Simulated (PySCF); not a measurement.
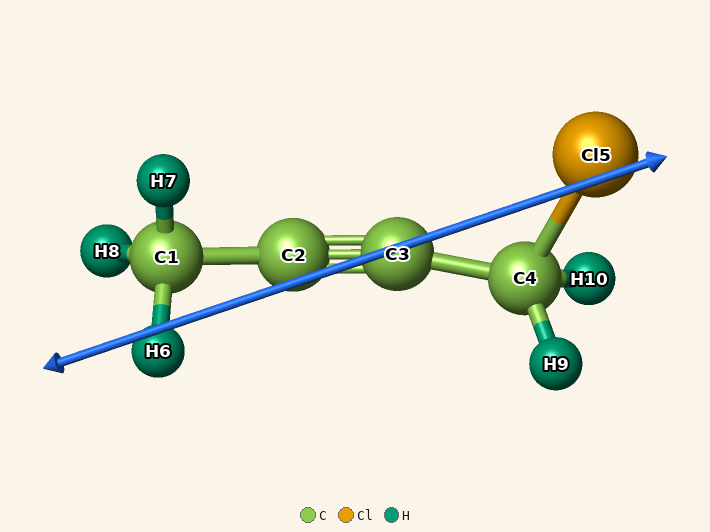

The double arrow shows the direction of the transition dipole to excited singlet state 2 (its length means nothing). Geometry: a frame of a GFN2-xTB molecular-dynamics simulation, not a minimum. Level of theory: TDDFT PBE0/def2-SVPD, vertical, gas phase, core orbitals frozen in the response (PySCF 2.14.0).

Question. How is the transition polarised?

Answer. Close to the long direction C1···Cl5.

Question. Where does the transition lie, and how strong is it?

Answer. 6.08 eV (204 nm), oscillator strength 0.049, mainly HOMO−1 → LUMO (weight 0.68); transition dipole 1.46 D.

Run time: the TDDFT PBE0/def2-SVPD run behind this (10 atoms in its input) took 24 s of wall time on one thread (processor not recorded).
